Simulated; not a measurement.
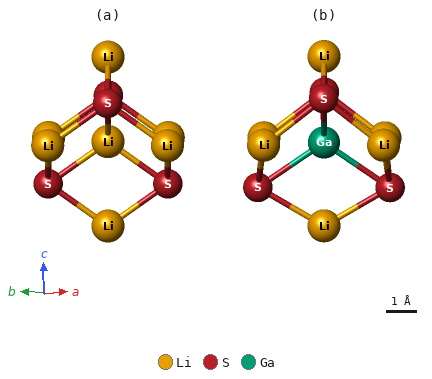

Left: perfect Li$_{2}$S. Right: the same region with one point defect, after relaxing the atoms in a supercell of 96 sites. The picture is a ball-and-stick view of the atoms within 3.8 Å of one point, seen from a free direction.

Theory: DFT, PBEsol, PAW, plane waves. (plane-wave cutoff 420 eV; k-point mesh 1 × 1 × 1; mesh shifted by (0.25, 0.25, 0.25); no spin polarisation) Fermi-Dirac smearing of 0.01 eV. The axes drawn are those of the host's conventional cell.

What kind of defect was made?

A lithium atom is replaced by gallium.

The charge state of the cell is 0.

How does the lattice respond?

In the host the Li atom has 4 S at 2.45 Å, 6 Li at 2.83 Å; the Ga atom ends with 4 S at 2.67 to 2.68 Å, 6 Li at 2.79 to 2.88 Å. Of the host's atoms, a sulfur atom moves furthest from its site, by 0.25 Å. The Ga atom itself moves 0.06 Å from where it was put.

Run time: the PBEsol relaxation behind this (96 atoms in its input) took 4.1 s of wall time on one NVIDIA GB200 GPU, with 8 threads of Arm Neoverse V2. The machine was shared, so the time is rough. The program was a development build.
